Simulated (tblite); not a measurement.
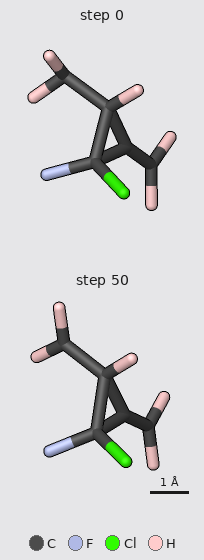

The structure of C5H5ClF (multiplicity 2) before (top) and after (bottom) a relaxation, at one scale.

A stick model, seen from a free direction.

Method: tblite, GFN2-xTB geometry optimisation, gas phase. 

**What changed between the two?**

The largest move after the best rigid fit is that of an H atom, 0.57 Å. By element the largest moves are H 0.57 Å, F 0.40 Å, C 0.16 Å, Cl 0.12 Å. Near-neighbour distances that change, for instance: C–C 1.506 → 1.430 Å, C–C 1.516 → 1.451 Å, C–C 1.511 → 1.564 Å, C–H 1.120 → 1.071 Å. Bond angles that change, for instance: H–C–H 106.8° → 119.2°, C–C–H 108.9° → 120.4°, F–C–Cl 120.1° → 110.6°. After 50 geometry steps the energy has fallen by 68.5 kJ/mol. The run took 0.24 s on 1 thread of Arm Neoverse V2, on a shared host.
